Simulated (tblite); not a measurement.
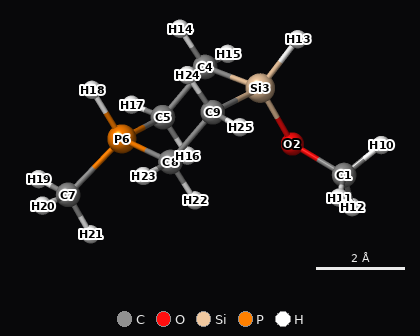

**Figure 1.** The structure as given in the input (ball-and-stick view, seen at a tilt; atoms are numbered from 1 in the order of the input).

## Frequency calculation of C6H16OPSi (charge +1)

The run: frequency calculation of C6H16OPSi, charge +1. Method and program: GFN2-xTB harmonic vibrations, gas phase (tblite 0.8.0).

Input file
```
{"job": {"kind": "ir", "xc": "GFN2-xTB", "basis": "xTB"}, "charge": 1, "multiplicity": 1}
C     -3.256670    -0.706098    -0.669544
O     -2.091566    -0.523547     0.102161
Si    -1.458234     0.772506     0.825136
C     -0.135991    -0.023195     1.948961
C      0.888003    -0.836971     1.157355
P      1.740616     0.215537    -0.039227
C      3.034980    -0.690202    -0.914013
C      0.571276     0.980310    -1.188872
C     -0.456085     1.827306    -0.432367
H     -4.132144    -0.358867    -0.122976
H     -3.185772    -0.160080    -1.610841
H     -3.354834    -1.772125    -0.870622
H     -2.376921     1.633262     1.555956
H      0.375443     0.758560     2.509924
H     -0.601952    -0.676093     2.684122
H      0.389185    -1.637060     0.600886
H      1.639686    -1.292961     1.811178
H      2.344412     1.240177     0.664886
H      3.741325    -1.110975    -0.198168
H      3.566652    -0.024192    -1.593464
H      2.584800    -1.501358    -1.488013
H      0.077311     0.170555    -1.736646
H      1.141571     1.577900    -1.909070
H      0.057228     2.639327     0.083385
H     -1.113252     2.301123    -1.160993
```

The first line tells a small driver script what to run in tblite; the rest is the geometry in Å.

Run on 1 CPU thread, shared host.

Run as:
```bash
OMP_NUM_THREADS=1 python <driver script> task.json out
```

The program's output
```
mode    cm-1     km/mol
  1      44.6      1.09
  2      70.9      0.96
  3      76.4      2.23
  4     116.3      1.23
  5     136.8      6.49
  6     149.6      1.58
  7     179.4      0.90
  8     184.3      2.34
  9     200.7      0.53
 10     242.1      4.37
 11     268.3      5.35
 12     303.0      3.34
 13     331.4      2.13
 14     435.4     55.52
 15     595.5     24.16
 16     612.6     24.45
 17     646.2     13.48
 18     652.8      8.44
 19     675.0     76.49
 20     726.5     11.10
 21     733.4      0.75
 22     750.0    120.79
 23     766.1     34.14
 24     790.1     67.38
 25     802.2    167.88
 26     816.6     73.37
 27     862.7      0.28
 28     892.4      6.14
 29     920.8    101.71
 30     928.5     74.40
 31    1037.8      5.62
 32    1042.8      4.15
 33    1054.0     15.34
 34    1065.9     29.86
 35    1118.3      3.16
 36    1123.3     37.95
 37    1130.1      0.31
 38    1141.4      1.21
 39    1153.4    255.26
 40    1247.7      4.93
 41    1251.0      7.09
 42    1281.7      7.81
 43    1288.7     12.85
 44    1317.6     33.02
 45    1391.8      3.89
 46    1394.6     11.60
 47    1402.4     12.48
 48    1407.9     10.43
 49    1410.3      3.08
 50    1464.1      7.90
 51    1469.3     13.88
 52    1471.7      6.88
 53    1474.9     13.20
 54    2337.2    244.44
 55    2392.1     97.59
 56    2914.4      4.66
 57    2918.2      9.16
 58    2931.1      3.13
 59    2937.1      2.92
 60    2982.1     20.15
 61    2989.4      5.98
 62    2995.1     13.55
 63    2997.4      5.61
 64    3000.7      1.40
 65    3003.1     26.32
 66    3004.4     20.45
 67    3010.2      8.76
 68    3013.2     12.91
 69    3027.6      7.86
```

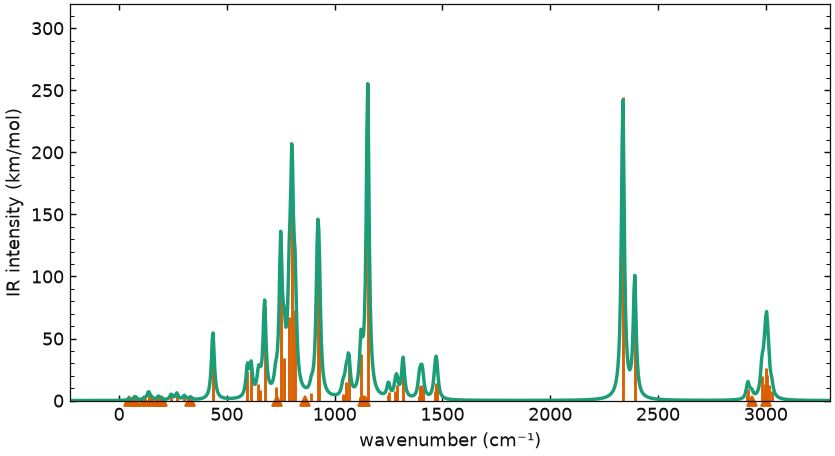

**Figure 2.** Harmonic infrared spectrum, unscaled: sticks (degenerate modes added up, dark ones marked on the axis) with a Lorentzian envelope of 16 cm⁻¹ full width, scaled to the tallest stick. 69 modes from 45 to 3028 cm⁻¹, none imaginary. The strongest line is at 1153 cm⁻¹ (255 km/mol).

Summary

| quantity | value |
| --- | --- |
| outcome | converged |
| total energy | −788.0595 eV |
| zero-point energy | 129.3830 kcal/mol |
| wall time | 1.4 s |
| peak memory | 0.18 GiB |

Hardware used: one thread of Arm Neoverse V1. The machine was shared with other jobs.
